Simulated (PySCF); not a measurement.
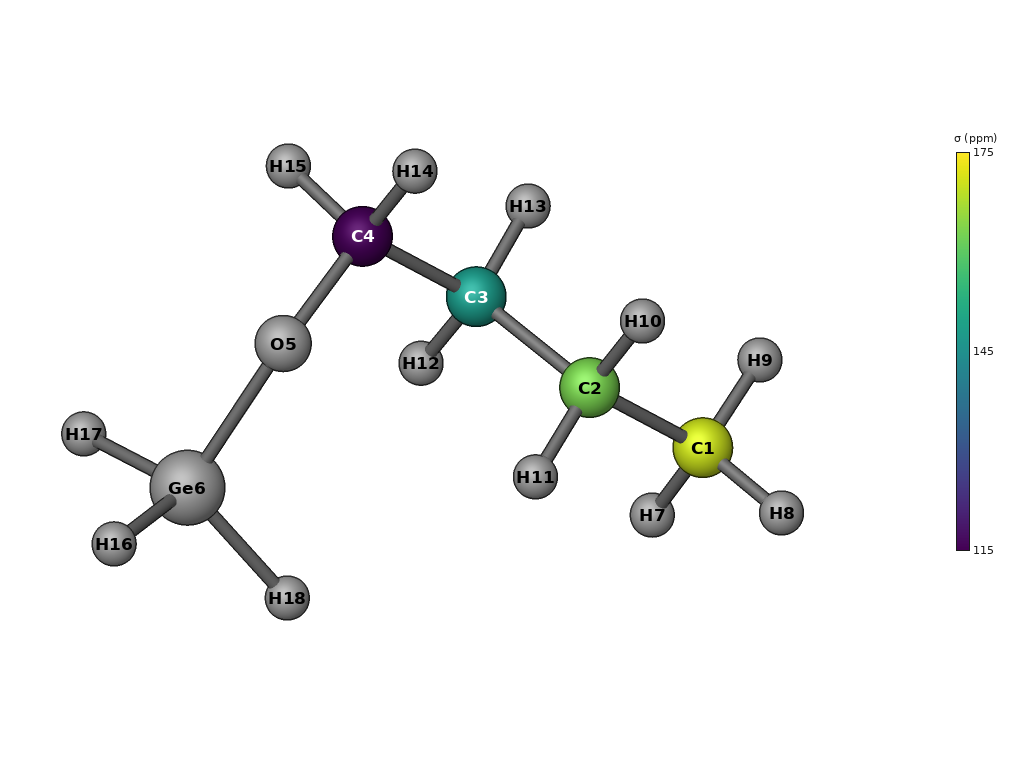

Atoms are coloured by their isotropic NMR shieldings (C only, the others grey). Geometry: an end point of a reaction path computed with GFN2-xTB. Level of theory: GIAO PBE0/pcSseg-1 NMR shielding, non-relativistic, gas phase (PySCF 2.14.0).

Give the isotropic NMR shieldings of the C atoms atom by atom.

```tsv
atom	σ (ppm)
C1	170.2
C2	162.8
C3	147.6
C4	115.3
```

Time and hardware: the PBE0/pcSseg-1 NMR shielding run behind this (18 atoms in its input) took 26 s of wall time on one thread of Arm Neoverse V1, with a peak memory of 0.92 GiB. The host was shared with other jobs.
